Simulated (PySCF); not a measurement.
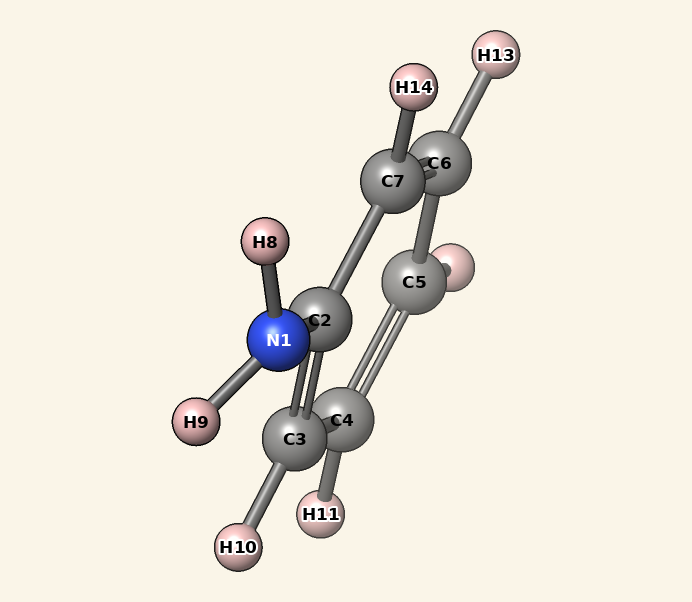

C2 lies behind N1. The molecule seen a little off the N1–C2 bond, N1 in front. Atoms fade into the background with distance from the viewer. The geometry was computed by an optimisation with PBE0-D3(BJ)/def2-SVP. No frequency run is at hand to confirm it as a minimum.

Q: What is the torsion angle H8–N1–C2–C3? The sign is positive where the front bond must turn clockwise to cover the back bond.

A: −160°, antiperiplanar (anti).

The PBE0-D3(BJ)/def2-SVP geometry optimisation behind this (14 atoms in its input) took 31 s of wall time on one thread (processor not recorded).
